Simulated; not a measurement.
# Layer-resolved density of states of three layers of 1T-MgI₂

The density of states of three layers of 1T-MgI₂, projected onto the atoms of each layer (PBE-D4, 12 × 12 k-points in the plane). Symbols along the top name the layers, the dashed line is the valence edge. The brightest or darkest 1 % of values share one colour.

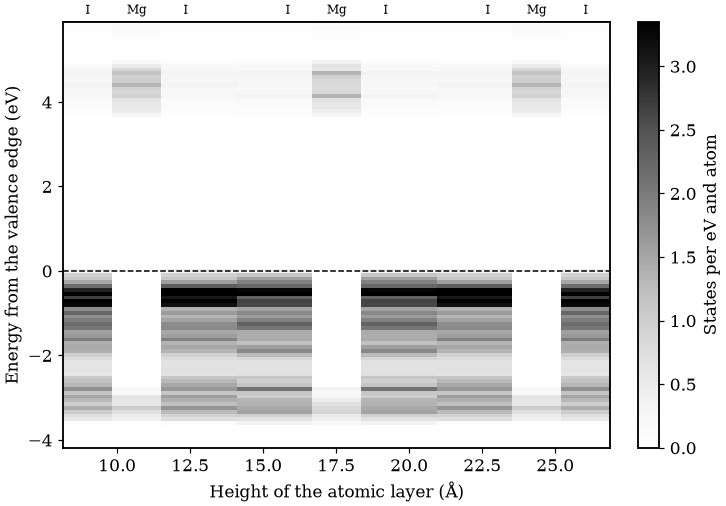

On this mesh of k-points the gap is 3.60 eV, and no layer has states in it. In the top 1 eV of the valence band six of the I layers have the most states per atom (2.24 per eV), in the lowest 1 eV of the conduction band the Mg layers at 10.7, 17.5 and 24.4 Å (0.72). Only some of the empty bands were computed, so the map stops below the last of them and may lack states near its top. Spin–orbit coupling is left out. The sheet is a model: the run doesn't tell whether it can be made.

Cost of the run (SCF, bands and DOS, PBE-D4, MgI2, 9 atoms, k-mesh 12×12×1, cutoff 420 eV): 73 s of wall time on 4 threads of Arm Neoverse V1, shared host.
